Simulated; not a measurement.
# A thicker film of CaF2 (111) from four thinner ones

In a field along its normal an insulating film takes a dipole p. Written as a length, p/(ε₀AE), it should grow by 1 − 1/ε for each ångström added.

How it was computed: unnamed code, plane waves with PAW datasets (the program's set soft_2), PBEsol; fluorite films relaxed at a bulk in-plane lattice constant near the measured one, then held in weak fields of both signs with a dipole correction (A is the cell's area, E the outer field).

| run | distance between the outer atoms (Å) | p/(ε₀AE) (Å) |
| --- | --- | --- |
| 2 units | 4.640 | 3.712 |
| 3 units | 7.751 | 5.480 |
| 4 units | 10.858 | 7.250 |
| 5 units | 13.966 | 9.019 |
| 6 units | 17.073 | ? |

Q: Estimate the withheld value from the rows shown.

A least-squares line through the 4 rows shown has slope 0.5691 and intercept 1.0705; no row lies more than 0.002 Å off it. That slope means ε = 1/(1 − 0.5691) = 2.32. At 17.073 it gives 0.5691 × 17.073 + 1.0705 = 10.787 Å, beyond the rows fitted. Rounding and scatter of the rows alone allow about ±0.003 Å there.

The run itself gives 10.789 Å: a miss of +0.002 Å, or 0.0 % of the value. The length is met to within 1 %, though ε is more sensitive than the length: the two thickest films give ε = 2.32.

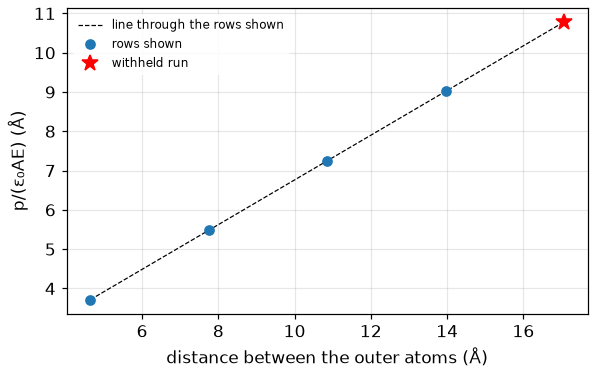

The fit and the withheld run.

Caveats: This is the electronic response alone. A unit is one step of the cut along the normal (a plane, a pair of planes or a cell), and the layers relax along it, away from their bulk spacing where the functional's lattice constant differs from the one held.

Wall times in the study that this comes from, which may hold more runs than are used here (PBEsol, CaF2, k-mesh 12×12×1, cutoff 420 eV), all on 4 threads of Arm Neoverse V1, shared host:

| run | atoms | runs | wall time |
| --- | --- | --- | --- |
| relaxation of atoms | 6 | 3 | 13 to 15 s each |
| SCF | 6 | 3 | 5.2 to 6 s each |
| relaxation of atoms | 9 | 1 | 27 s |
| SCF | 9 | 3 | 9.7 to 12 s each |
| relaxation of atoms | 12 | 3 | 41 to 50 s each |
| SCF | 12 | 3 | 18 to 20 s each |
| relaxation of atoms | 15 | 3 | 62 to 71 s each |
| SCF | 15 | 3 | 25 to 29 s each |
| relaxation of atoms | 18 | 1 | 1.7 min |
| SCF and DOS | 18 | 1 | 37 s |
| SCF | 18 | 2 | 40 s each |
